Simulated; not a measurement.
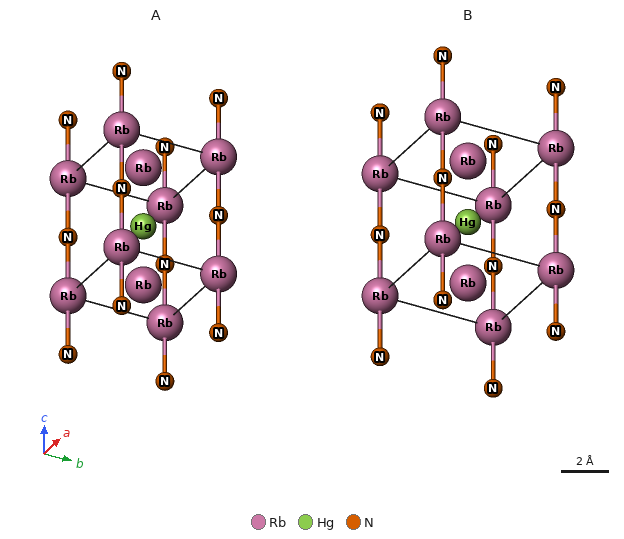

Two geometries of crystalline Rb2HgN (a generated structure, set up in P4/mmm) (coarse preliminary run), drawn at one scale. One is the start of a relaxation, the other its converged end. A ball-and-stick model of the cell of the calculation, seen from a free direction.

These are results of DFT PBE, scalar-relativistic, plane waves, PAW, not measurements. Set-up: plane-wave cutoff 420 eV; k-point mesh 4 × 4 × 4; occupations gaussian; smearing width 0.1 eV; no spin polarisation; cell and atoms relaxed; force threshold 0.04 eV/Å; at most 70 steps.

**Which geometry has the lower energy?**

Structure B is the relaxed one. The atoms keep their places relative to the cell (all moves are under 0.005 Å). The drawn cell changes as follows: a = b 4.749 → 5.549 Å (+16.8 %), c 5.814 → 6.055 Å (+4.1 %); the volume changes by +42.2 %. Among the contacts that change: Rb–Rb 3.358 → 3.923 Å, N–Rb 2.907 → 3.028 Å, Hg–Rb 2.907 → 3.028 Å. The space group stays P4/mmm (No. 123). The energy falls by 66.1 meV per atom in 5 accepted moves (7 points after the start). All forces vanish by symmetry, so only the cell relaxes. The pressure goes from 2.24 to 0.04 GPa. The SCF was repeated twice at an unchanged geometry on a basis and grid sized afresh for the cell, which shifted the energy by 11.2 meV per atom at most. Cost: 41 s on 1 thread of Arm Neoverse V1, on a shared host, peak memory 0.43 GiB.
